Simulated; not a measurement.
# Layer-resolved density of states of 1T-PtSe₂ under 1T-FeI₂

The density of states of 1T-PtSe₂ under 1T-FeI₂, projected onto the atoms of each layer (PBE-D3(BJ), 24 × 24 k-points in the plane). Symbols along the top name the layers, the dashed line is the Fermi level. The brightest or darkest 1 % of values share one colour.

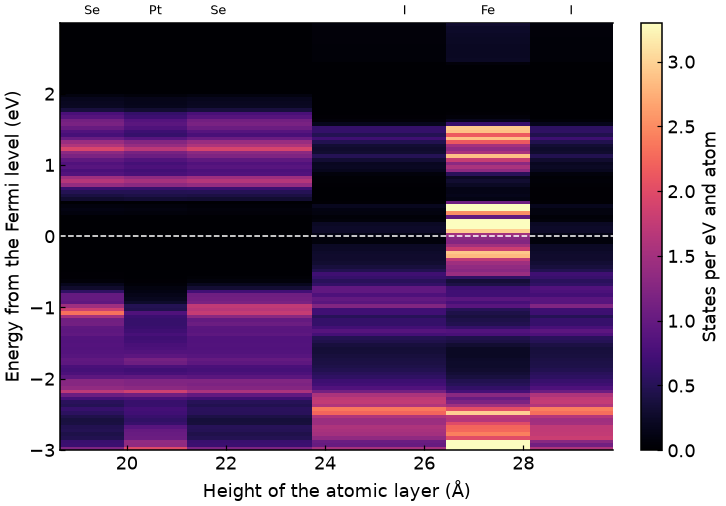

Within 1 eV of the Fermi level the Fe layer at 27.3 Å has the most states, 1.65 per eV and atom, and the Pt layer at 20.6 Å the fewest, 0.25. Spin–orbit coupling is left out. Both sheets share one cell in the plane, so at least one of them is strained.

Values given without a source come from calculations.

Cost of the run (SCF, bands and DOS, PBE-D3(BJ), spin-polarised, FePtSe2I2, 6 atoms, k-mesh 24×24×1, cutoff 420 eV): 92 s of wall time on 8 threads of Intel Xeon 6975P-C (Granite Rapids), shared host.
